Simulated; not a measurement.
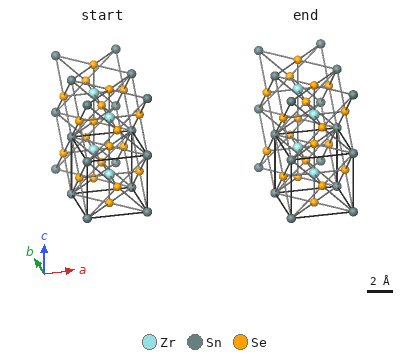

The structure of a crystal of ZrSnSe3 (a generated structure, set up in Pm-3m) (coarse preliminary run) before (left) and after (right) a relaxation, at one scale.

A ball-and-stick model of the cell of the calculation, repeated 1 × 2 × 2 with one cell outlined, seen from a free direction.

All numbers below come from DFT PBE, scalar-relativistic, plane waves, PAW. (plane-wave cutoff 420 eV; k-point mesh 4 × 4 × 4; occupations gaussian; smearing width 0.1 eV; no spin polarisation; cell and atoms relaxed; force threshold 0.04 eV/Å; at most 70 steps)

Q: What changed between the two?

A: No atom moves by more than 0.005 Å relative to the cell. The drawn cell changes as follows: a = b = c 5.070 → 5.229 Å (+3.1 %); the volume changes by +9.7 %. Among the contacts that change: Se–Sn 3.585 → 3.697 Å, Se–Zr 2.535 → 2.615 Å. The space group stays Pm-3m (No. 221). Over 2 accepted moves (3 points after the start) the energy falls by 44.3 meV per atom. All forces vanish by symmetry, so only the cell relaxes. The pressure goes from 6.40 to −0.28 GPa. At 1 point the geometry stayed and the basis and grid were re-selected for the new cell (energy shift of 0.3 meV per atom at most each time). The run took 19 s on 1 thread of AMD EPYC 7R43 64-Core Processor (Zen 3), with other jobs on the host, peak memory 0.49 GiB.
